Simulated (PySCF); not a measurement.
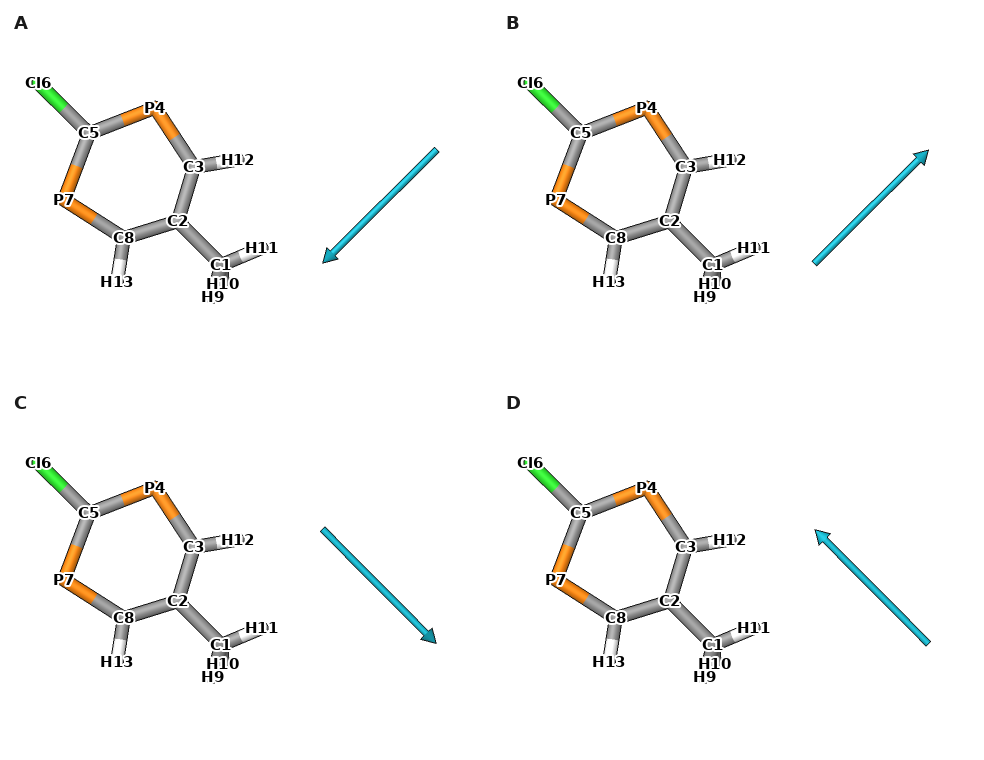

The same molecule four times, each with an arrow. Computed geometry: GFN2-xTB optimisation. No frequency run is at hand to confirm it as a minimum. Level of theory: CAM-B3LYP/def2-SVPD, gas phase (PySCF 2.14.0).

### Which arrow points along the dipole moment, from the negative to the positive end?

C. The dipole moment is 3.55 D; it points from the side of Cl6 to the side of H9, H10, H11 (the outermost atoms at the two ends).

The geometry is semi-empirical. Around P such bond lengths and angles can be off by a tenth of an ångström or more and by several degrees, and values that hang on the shape move with them.

Run time: the TDDFT CAM-B3LYP/def2-SVPD run behind this (13 atoms in its input) took 37 s of wall time on one thread of Arm Neoverse V2, with a peak memory of 0.99 GiB. The host was shared with other jobs.
